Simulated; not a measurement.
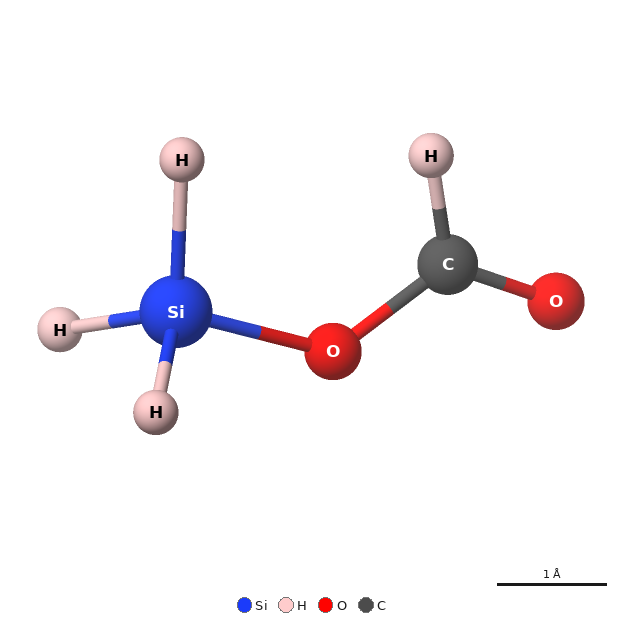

(Drawn from a calculation with the program.)

Ball-and-stick drawing of a structure. Every bond is drawn as one stick, whatever its order.

Describe the molecule.

It has 8 atoms: 1 carbon, 4 hydrogen, 2 oxygen and 1 silicon (CH4O2Si). The point group is Cs. Coordination: 1 Si tetrahedral; 1 O bent; 1 C trigonal planar.

Run time: the PBE0-D4/def2-TZVP run behind this (8 atoms in its input) took 48 s (wall time) on 2 threads of Arm Neoverse V1. The host was shared, so the time is rough. The program was a development build.
